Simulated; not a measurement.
# BaH₂ seen along its three axes

BaH₂ in the trigonal space group P3̄m1, a = 3.963 Å and c = 3.338 Å. Cell and atoms were relaxed with PBEsol.

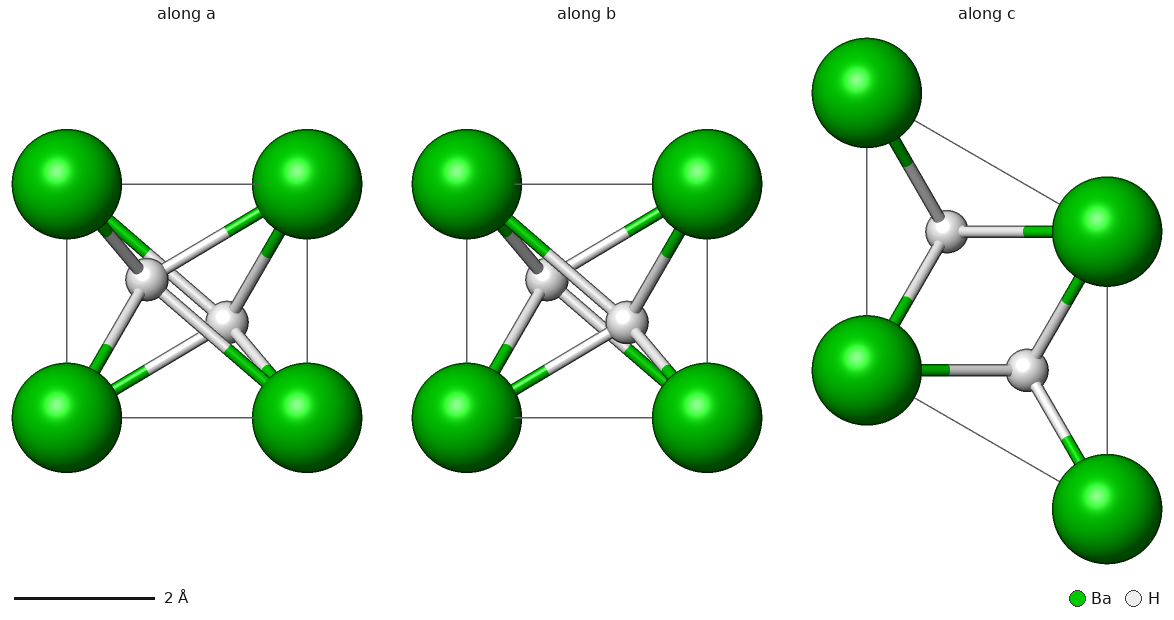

Down c the outline of the cell is a rhombus with angles of 60° and 120°, 3.96 Å on a side. The other two views show the cell's height c = 3.34 Å.

Atoms that lie behind one another merge in such a view: the 10 balls drawn show at 6 places down a, 6 places down b and 6 places down c.

The structure was constructed for the calculation and doesn't come from an experiment.

Run time: 21 s on 2 threads of Arm Neoverse V1, shared host (cell relaxation, PBEsol, BaH2, 3 atoms, k-mesh 12×12×10, cutoff 420 eV).
